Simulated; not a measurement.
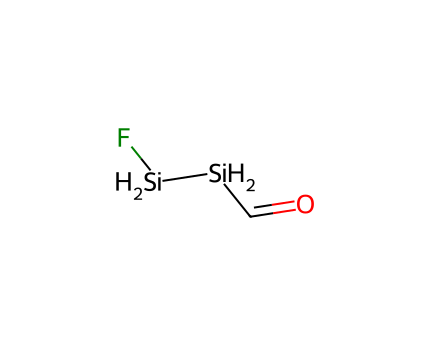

Simulated data, not a measurement (program: the program).

A structural formula.

**Write the SMILES.**

O=C[SiH2][SiH2]F

**What is the molecular formula?**

CH5FOSi2.

**An optimisation with PBE0-D4/def2-TZVP gave a structure of which point group?**

Cs. Other conformers may differ.

Timing: the PBE0-D4/def2-TZVP relaxation behind this (10 atoms in its input) took 33 s (wall time) on 4 threads of Arm Neoverse V1. The host was shared with other jobs. The program was a development build.
